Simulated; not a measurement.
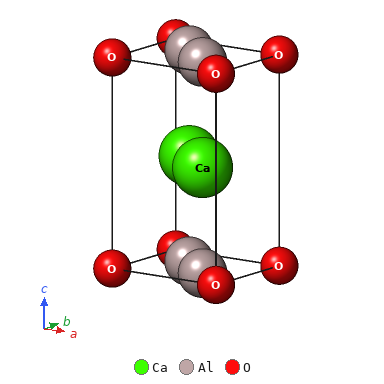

View slightly off an axis, drawn as a spheres-only model. The wireframe shows the conventional unit cell. Cell: a = 4.85 Å, b = 4.85 Å, c = 6.11 Å, α = 90.00°, β = 90.00°, γ = 120.00°.

Starting structure: a random cell made by a generator, so it need not be a real form of the compound. Earlier steps of the study, as a rule a relaxation of our own, may have changed the cell and positions, so they can lie some per cent off the listed ones. It went into a calculation with the program.

Question: Describe the arrangement of the atoms.

Answer: The material is Ca$_{2}$Al$_{2}$O. It is primitive hexagonal, space group P6/mmm (No. 191). It has 5 atoms to the cell (2 Ca, 2 Al, 1 O).

Setup: DFT PBE, scalar-relativistic, plane waves, PAW; 420 eV cutoff, k-mesh 12×12×6, Gaussian smearing of 0.1 eV, no spin polarisation.

Question: What does the calculation say: metal or gapped?

Answer: A metal: bands cross the Fermi level.

Question: Predict the Bader charges.

Answer: Ca +0.65 e; Al -0.12 e; O -1.06 e.

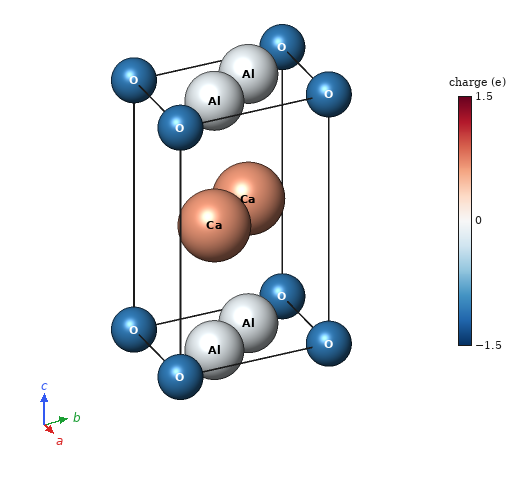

The atoms coloured by those charges. The run's cell of 5 atoms is drawn.

Question: Does this geometry sit at a stationary point of the energy?

Answer: Yes. All forces vanish to within 0.01 eV/Å. The pressure is 0.0 GPa, close to zero.

Timing: the PBE single point behind this (5 atoms in its input) needed 2 min of wall time on one thread of Intel Xeon at 2.5 GHz (Skylake/Cascade Lake), with a peak memory of 0.58 GiB. The command was `dft run input.yaml --threads 1 --pin off --max-ram 2560MiB --backend cpu --events-out ev --progress --plain --runs-dir out`. The host was shared, so the time is rough. The program was a development build.
